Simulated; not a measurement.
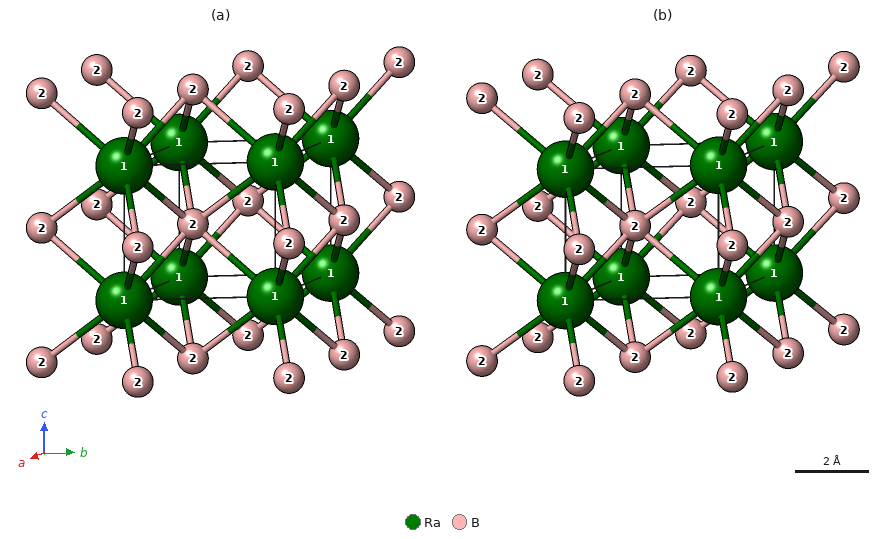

The structure of crystalline RaB (built on the WC type) before (left) and after (right) a relaxation, at one scale.

A ball-and-stick model of the cell of the calculation, seen slightly off an axis.

Level of theory: DFT PBEsol, scalar-relativistic, plane waves, PAW.

Input file:
```yaml
crystal:
  lattice:
    - [4.2327907899, 0.0, 0.0]
    - [-2.116395395, 3.665704353, 0.0]
    - [0.0, 0.0, 3.7695083325]
  atoms:
    - { symbol: Ra, position: [0.0, 0.0, 0.0] }
    - { symbol: B, position: [0.6666666667, 0.3333333333, 0.5] }
basis:
  ecutwfc: 600
  ecutrho_ratio: 5
kpoints:
  mp_grid: { grid: [8, 8, 8] }
hamiltonian:
  xc: pbesol
scf:
  occupations: { method: gaussian, width: 0.05 }
output:
  forces: true
  stress: true
  eigenvalues: true
relax:
  f_tol: 0.01
  max_steps: 40
  cell: { stress_tol: 0.1, fix: [volume] }
```

Summarise the run.

Over 2 accepted moves (3 points after the start) the energy falls by 2.8 meV per atom. All forces vanish by symmetry, so only the cell relaxes. Pressure: 0.05 GPa at the start and −0.04 GPa at the end. At 1 point the geometry stayed and the basis and grid were re-selected for the new cell (energy shift of less than 0.05 meV per atom at most each time). No atom moves by more than 0.005 Å relative to the cell. The drawn cell changes at constant volume: a = b 4.233 → 4.283 Å (+1.2 %), c 3.770 → 3.682 Å (−2.3 %). The space group stays P-6m2 (No. 187). The run took roughly 50 core-seconds on a shared host.
